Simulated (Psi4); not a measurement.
## Frequency calculation, with input and output: BF$_{4}$ (charge −1) (part 1 of 3)

- system: BF$_{4}$, charge −1, SMILES F[B-](F)(F)F
- method: HF/def2-TZVP, RHF (Psi4 1.11)

The geometry was optimised with hf/def2-TZVP.

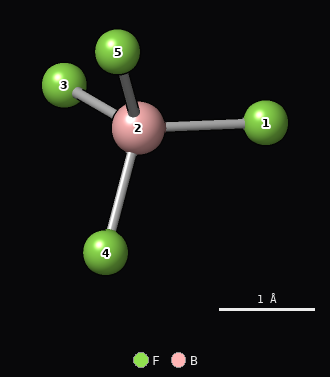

Figure 1. The input geometry (ball-and-stick view, seen at a tilt; atoms are numbered from 1 in the order of the input). Bond lengths as drawn: B–F 1.39 Å.

**Key numbers**

- outcome: converged
- total energy: −422.930071 hartree
- basis functions: 155
- HOMO: −10.20 eV
- LUMO: 9.08 eV
- zero-point energy: 0.015313 hartree
- wavenumbers, lowest and highest: 374 and 1165 cm⁻¹
- hardware: 1 thread of AMD EPYC (Zen 5), 16 GiB of memory available, shared host
- wall time: 2.1 min
- peak memory: 0.46 GiB

**Input file (calc.py)**
```python
import psi4

psi4.set_memory('1600 MB')
psi4.set_num_threads(1)
psi4.set_output_file('output.dat', False)

mol = psi4.geometry("""
-1 1
F     -0.047852    -0.022820     1.390805
B     -0.010233     0.008855     0.002866
F      0.954761    -0.879959    -0.453947
F     -1.251236    -0.356048    -0.502398
F      0.304281     1.292451    -0.423117
""")

options = {'basis': 'def2-TZVP', 'reference': 'rhf', 't': 298.15, 'rotational_symmetry_number': 12}
psi4.set_options(options)

e_tot = psi4.frequency("hf", molecule=mol)
print(f'hf energy: {e_tot:.10f} Eh')
for k in ('ZPVE', 'ENTHALPY', 'GIBBS FREE ENERGY'):
    print(f'{k}: {psi4.variable(k):.8f} Eh')
```

Launch command:
```bash
python calc.py
```

**Log**
```
Psi4 1.11 release

gradient() will perform analytic gradient computation.

   => Loading Basis Set <=

    Name: DEF2-TZVP
    Role: ORBITAL
    Keyword: BASIS

         ---------------------------------------------------------
                                   SCF
                              RHF Reference
                        1 Threads,   1525 MiB Core
         ---------------------------------------------------------

  ==> Geometry <==

    Molecular point group: c1
    Full point group: C1

    Geometry (in Angstrom), charge = -1, multiplicity = 1:

       Center              X                  Y                   Z               Mass
    ------------   -----------------  -----------------  -----------------  -----------------
         F           -0.037812471502    -0.031282816234     1.387965422180    18.998403162730
         B           -0.000193471502     0.000392183766     0.000026422180    11.009305360000
         F            0.964800528498    -0.888421816234    -0.456786577820    18.998403162730
         F           -1.241196471502    -0.364510816234    -0.505237577820    18.998403162730
         F            0.314320528498     1.283988183766    -0.425956577820    18.998403162730

  Running in c1 symmetry.

  Rotational constants: A =      0.17253  B =      0.17251  C =      0.17250 [cm^-1]
  Rotational constants: A =   5172.23625  B =   5171.73376  C =   5171.50189 [MHz]
  Nuclear repulsion =  181.984105919776908

  Charge       = -1
  Multiplicity = 1
  Electrons    = 42
  Nalpha       = 21
  Nbeta        = 21

  ==> Algorithm <==

  SCF Algorithm Type is DF.
  DIIS enabled.
  MOM disabled.
  Fractional occupation disabled.
  Guess Type is SAD.
  Energy threshold   = 1.00e-08
  Density threshold  = 1.00e-08
  Integral threshold = 1.00e-12

  ==> Primary Basis <==

  Basis Set: DEF2-TZVP
    Blend: DEF2-TZVP
    Number of shells: 55
    Number of basis functions: 155
    Number of Cartesian functions: 180
    Spherical Harmonics?: true
    Max angular momentum: 3

   => Loading Basis Set <=

    Name: (DEF2-TZVP AUX)
    Role: JKFIT
    Keyword: DF_BASIS_SCF

  ==> Integral Setup <==

  DFHelper Memory: AOs need 0.073 GiB; user supplied 1.118 GiB.
  SCF_SUBTYPE=INCORE selected. In-core MEM_DF algorithm will be used.
  Using in-core AOs.

  ==> MemDFJK: Density-Fitted J/K Matrices <==

    J tasked:                   Yes
    K tasked:                   Yes
    wK tasked:                   No
    Memory [MiB]:              1144
    Algorithm:                 Core
    Schwarz Cutoff:           1E-12
    Mask sparsity (%):       2.2643
    Fitting Condition:        1E-10

   => Auxiliary Basis Set <=

  Basis Set: (DEF2-TZVP AUX)
    Blend: DEF2-UNIVERSAL-JKFIT
    Number of shells: 125
    Number of basis functions: 383
    Number of Cartesian functions: 461
    Spherical Harmonics?: true
    Max angular momentum: 4

  Minimum eigenvalue in the overlap matrix is 9.0916711119E-04.
  Reciprocal condition number of the overlap matrix is 1.5686919116E-04.
    Using symmetric orthogonalization.

  ==> Pre-Iterations <==

  SCF Guess: Superposition of Atomic Densities via on-the-fly atomic UHF (no occupation information).

   -------------------------
    Irrep   Nso     Nmo
   -------------------------
     A        155     155
   -------------------------
    Total     155     155
   -------------------------

  ==> Iterations <==

                           Total Energy        Delta E     RMS |[F,P]|

   @DF-RHF iter SAD:  -421.45276111688435   -4.21453e+02   0.00000e+00
   @DF-RHF iter   1:  -422.81537908278125   -1.36262e+00   3.96968e-03 ADIIS/DIIS
   @DF-RHF iter   2:  -422.89482585300368   -7.94468e-02   2.48996e-03 ADIIS/DIIS
   @DF-RHF iter   3:  -422.92972804751884   -3.49022e-02   1.33236e-04 ADIIS/DIIS
   @DF-RHF iter   4:  -422.93005669792603   -3.28650e-04   2.91182e-05 DIIS
   @DF-RHF iter   5:  -422.93007019416132   -1.34962e-05   8.00357e-06 DIIS
   @DF-RHF iter   6:  -422.93007135210081   -1.15794e-06   1.52329e-06 DIIS
   @DF-RHF iter   7:  -422.93007139732202   -4.52212e-08   1.90862e-07 DIIS
   @DF-RHF iter   8:  -422.93007139789432   -5.72300e-10   5.45973e-08 DIIS
   @DF-RHF iter   9:  -422.93007139791780   -2.34763e-11   1.42984e-08 DIIS
   @DF-RHF iter  10:  -422.93007139791735    4.54747e-13   7.38502e-10 DIIS
  Energy and wave function converged.

  ==> Post-Iterations <==

    Orbital Energies [Eh]
    ---------------------

    Doubly Occupied:

       1A    -26.041456     2A    -26.041364     3A    -26.041340
       4A    -26.041179     5A     -7.489385     6A     -1.401130
       7A     -1.338117     8A     -1.338007     9A     -1.337815
      10A     -0.592120    11A     -0.523334    12A     -0.523293
      13A     -0.523224    14A     -0.440480    15A     -0.440467
      16A     -0.402395    17A     -0.402344    18A     -0.402258
      19A     -0.375036    20A     -0.374963    21A     -0.374920

    Virtual:

      22A      0.333820    23A      0.381842    24A      0.381853
      25A      0.381862    26A      0.740961    27A      0.741064
      28A      0.741125    29A      0.770095    30A      0.786923
      31A      0.787098    32A      0.787210    33A      0.905902
      34A      0.905925    35A      0.980396    36A      1.074921
      37A      1.074962    38A      1.074987    39A      1.076771
      40A      1.076802    41A      1.076806    42A      1.077535
      43A      1.137510    44A      1.137563    45A      1.185376
      46A      1.185492    47A      1.185557    48A      1.332082
      49A      1.332170    50A      1.332316    51A      1.664928
      52A      1.683942    53A      1.684000    54A      1.684093
      55A      2.217176    56A      2.217322    57A      2.217559
      58A      2.231534    59A      2.231552    60A      2.286549
      61A      2.286836    62A      2.286998    63A      2.601024
      64A      2.601204    65A      2.601317    66A      2.624652
      67A      2.624674    68A      2.683322    69A      2.683502
      70A      2.683735    71A      2.770074    72A      2.969319
      73A      2.969517    74A      2.969658    75A      3.186559
      76A      3.186585    77A      3.186599    78A      3.239828
      79A      3.357276    80A      3.357289    81A      3.471311
      82A      3.471523    83A      3.471866    84A      3.570383
      85A      3.570456    86A      3.570571    87A      4.211380
      88A      4.211831    89A      4.212565    90A      4.226089
      91A      4.226221    92A      4.248813    93A      4.248931
      94A      4.248985    95A      4.475932    96A      4.642803
      97A      4.642870    98A      4.642874    99A      4.833534
     100A      4.833597   101A      4.833690   102A      4.983791
     103A      7.597739   104A      7.597819   105A      7.597864
     106A      7.625283   107A      7.625284   108A      7.632079
     109A      7.632151   110A      7.632272   111A      7.634817
     112A      7.636304   113A      7.636382   114A      7.636518
     115A      7.654711   116A      7.723092   117A      7.723175
     118A      7.723230   119A      7.817054   120A      7.862103
     121A      7.862141   122A      7.862175   123A      7.993057
     124A      7.993232   125A      7.993503   126A      7.997113
     127A      7.997168   128A      8.215158   129A      8.215252
     130A      8.215402   131A      9.150778   132A      9.150793
     133A      9.178700   134A      9.178843   135A      9.178933
     136A      9.393393   137A      9.393503   138A      9.393580
     139A      9.652503   140A      9.652798   141A      9.653279
     142A      9.704568   143A      9.704614   144A      9.704634
     145A      9.721849   146A      9.721918   147A      9.722027
     148A      9.735063   149A      9.838598   150A      9.838677
     151A     16.807026   152A     59.054988   153A     59.055156
     154A     59.055251   155A     59.226945

    Final Occupation by Irrep:
              A
    DOCC [    21 ]
    NA   [    21 ]
    NB   [    21 ]

  @DF-RHF Final Energy:  -422.93007139791735

   => Energetics <=

    Nuclear Repulsion Energy =            181.9841059197769084
    One-Electron Energy =                -964.9391011637380871
    Two-Electron Energy =                 360.0249238460438619
    Total Energy =                       -422.9300713979173452

Computation Completed

Properties will be evaluated at   0.000000,   0.000000,   0.000000 [a0]

Properties computed using the SCF density matrix

 Multipole Moments:

 ------------------------------------------------------------------------------------
     Multipole            Electronic (a.u.)      Nuclear  (a.u.)        Total (a.u.)
 ------------------------------------------------------------------------------------

 L = 1.  Multiply by 2.5417464519 to convert [e a0] to [Debye]
 Dipole X            :         -0.0009749            0.0000787           -0.0008962
 Dipole Y            :          0.0018641           -0.0001596            0.0017045
 Dipole Z            :          0.0000965           -0.0000108            0.0000857
 Magnitude           :                                                    0.0019276

 ------------------------------------------------------------------------------------

	total time  =          2 seconds =       0.03 minutes

         ------------------------------------------------------------
                                   SCF GRAD
         ------------------------------------------------------------

  ==> Geometry <==

    Molecular point group: c1
    Full point group: C1

    Geometry (in Angstrom), charge = -1, multiplicity = 1:

       Center              X                  Y                   Z               Mass
    ------------   -----------------  -----------------  -----------------  -----------------
         F           -0.037812471502    -0.031282816234     1.387965422180    18.998403162730
         B           -0.000193471502     0.000392183766     0.000026422180    11.009305360000
         F            0.964800528498    -0.888421816234    -0.456786577820    18.998403162730
         F           -1.241196471502    -0.364510816234    -0.505237577820    18.998403162730
         F            0.314320528498     1.283988183766    -0.425956577820    18.998403162730

  Nuclear repulsion =  181.984105919776908

  ==> Basis Set <==

  Basis Set: DEF2-TZVP
    Blend: DEF2-TZVP
    Number of shells: 55
    Number of basis functions: 155
    Number of Cartesian functions: 180
    Spherical Harmonics?: true
    Max angular momentum: 3

  ==> DFJKGrad: Density-Fitted SCF Gradients <==

    Gradient:                    1
    J tasked:                  Yes
    K tasked:                  Yes
    wK tasked:                  No
    Integrals threads:           1
    Memory [MiB]:             1144
    Schwarz Cutoff:          1E-12
    Fitting Condition:       1E-10

   => Auxiliary Basis Set <=

  Basis Set: (DEF2-TZVP AUX)
    Blend: DEF2-UNIVERSAL-JKFIT
    Number of shells: 125
    Number of basis functions: 383
    Number of Cartesian functions: 461
    Spherical Harmonics?: true
    Max angular momentum: 4

  -Total Gradient:
     Atom            X                  Y                   Z
    ------   -----------------  -----------------  -----------------
       1        0.000030036970    -0.000078998092    -0.000045960651
       2       -0.000192484357     0.000362294331     0.000016888542
       3        0.000055879117    -0.000085822168    -0.000010146940
       4        0.000104663088    -0.000035737613     0.000026874080
       5        0.000001905183    -0.000161736463     0.000012344968

	total time  =          1 seconds =       0.02 minutes

  Based on options and gradient (rms=1.23E-04), recommend projecting translations and projecting rotations.
hessian() will perform analytic frequency computation.

   => Loading Basis Set <=

    Name: DEF2-TZVP
    Role: ORBITAL
    Keyword: BASIS

         ---------------------------------------------------------
                                   SCF
                              RHF Reference
                        1 Threads,   1525 MiB Core
         ---------------------------------------------------------

  ==> Geometry <==

    Molecular point group: c1
    Full point group: C1

    Geometry (in Angstrom), charge = -1, multiplicity = 1:

       Center              X                  Y                   Z               Mass
    ------------   -----------------  -----------------  -----------------  -----------------
         F           -0.037812471502    -0.031282816234     1.387965422180    18.998403162730
         B           -0.000193471502     0.000392183766     0.000026422180    11.009305360000
         F            0.964800528498    -0.888421816234    -0.456786577820    18.998403162730
         F           -1.241196471502    -0.364510816234    -0.505237577820    18.998403162730
         F            0.314320528498     1.283988183766    -0.425956577820    18.998403162730

  Running in c1 symmetry.

  Rotational constants: A =      0.17253  B =      0.17251  C =      0.17250 [cm^-1]
  Rotational constants: A =   5172.23625  B =   5171.73376  C =   5171.50189 [MHz]
  Nuclear repulsion =  181.984105919776908

  Charge       = -1
  Multiplicity = 1
  Electrons    = 42
  Nalpha       = 21
  Nbeta        = 21

  ==> Algorithm <==

  SCF Algorithm Type is DF.
  DIIS enabled.
  MOM disabled.
  Fractional occupation disabled.
  Guess Type is SAD.
  Energy threshold   = 1.00e-08
  Density threshold  = 1.00e-08
  Integral threshold = 1.00e-12

  ==> Primary Basis <==

  Basis Set: DEF2-TZVP
    Blend: DEF2-TZVP
    Number of shells: 55
    Number of basis functions: 155
    Number of Cartesian functions: 180
    Spherical Harmonics?: true
    Max angular momentum: 3

   => Loading Basis Set <=

    Name: (DEF2-TZVP AUX)
    Role: JKFIT
    Keyword: DF_BASIS_SCF

  ==> Integral Setup <==

  DFHelper Memory: AOs need 0.073 GiB; user supplied 1.118 GiB.
  SCF_SUBTYPE=INCORE selected. In-core MEM_DF algorithm will be used.
  Using in-core AOs.

  ==> MemDFJK: Density-Fitted J/K Matrices <==

    J tasked:                   Yes
    K tasked:                   Yes
    wK tasked:                   No
    Memory [MiB]:              1144
    Algorithm:                 Core
    Schwarz Cutoff:           1E-12
    Mask sparsity (%):       2.2643
    Fitting Condition:        1E-10

   => Auxiliary Basis Set <=

  Basis Set: (DEF2-TZVP AUX)
    Blend: DEF2-UNIVERSAL-JKFIT
    Number of shells: 125
    Number of basis functions: 383
    Number of Cartesian functions: 461
    Spherical Harmonics?: true
    Max angular momentum: 4

  Minimum eigenvalue in the overlap matrix is 9.0916711119E-04.
  Reciprocal condition number of the overlap matrix is 1.5686919116E-04.
    Using symmetric orthogonalization.

  ==> Pre-Iterations <==

  SCF Guess: Superposition of Atomic Densities via on-the-fly atomic UHF (no occupation information).

   -------------------------
    Irrep   Nso     Nmo
   -------------------------
     A        155     155
   -------------------------
    Total     155     155
   -------------------------

  ==> Iterations <==

                           Total Energy        Delta E     RMS |[F,P]|

   @DF-RHF iter SAD:  -421.45276111678942   -4.21453e+02   0.00000e+00
   @DF-RHF iter   1:  -422.81537908268160   -1.36262e+00   3.96968e-03 ADIIS/DIIS
   @DF-RHF iter   2:  -422.89482585290523   -7.94468e-02   2.48996e-03 ADIIS/DIIS
   @DF-RHF iter   3:  -422.92972804742061   -3.49022e-02   1.33236e-04 ADIIS/DIIS
   @DF-RHF iter   4:  -422.93005669782656   -3.28650e-04   2.91182e-05 DIIS
   @DF-RHF iter   5:  -422.93007019406224   -1.34962e-05   8.00357e-06 DIIS
   @DF-RHF iter   6:  -422.93007135200219   -1.15794e-06   1.52329e-06 DIIS
   @DF-RHF iter   7:  -422.93007139722334   -4.52212e-08   1.90862e-07 DIIS
   @DF-RHF iter   8:  -422.93007139779519   -5.71845e-10   5.45973e-08 DIIS
   @DF-RHF iter   9:  -422.93007139781753   -2.23395e-11   1.42984e-08 DIIS
   @DF-RHF iter  10:  -422.93007139781832   -7.95808e-13   7.38502e-10 DIIS
  Energy and wave function converged.

  ==> Post-Iterations <==

    Orbital Energies [Eh]
    ---------------------

    Doubly Occupied:

       1A    -26.041456     2A    -26.041364     3A    -26.041340
       4A    -26.041179     5A     -7.489385     6A     -1.401130
       7A     -1.338117     8A     -1.338007     9A     -1.337815
      10A     -0.592120    11A     -0.523334    12A     -0.523293
      13A     -0.523224    14A     -0.440480    15A     -0.440467
      16A     -0.402395    17A     -0.402344    18A     -0.402258
      19A     -0.375036    20A     -0.374963    21A     -0.374920

    Virtual:
```
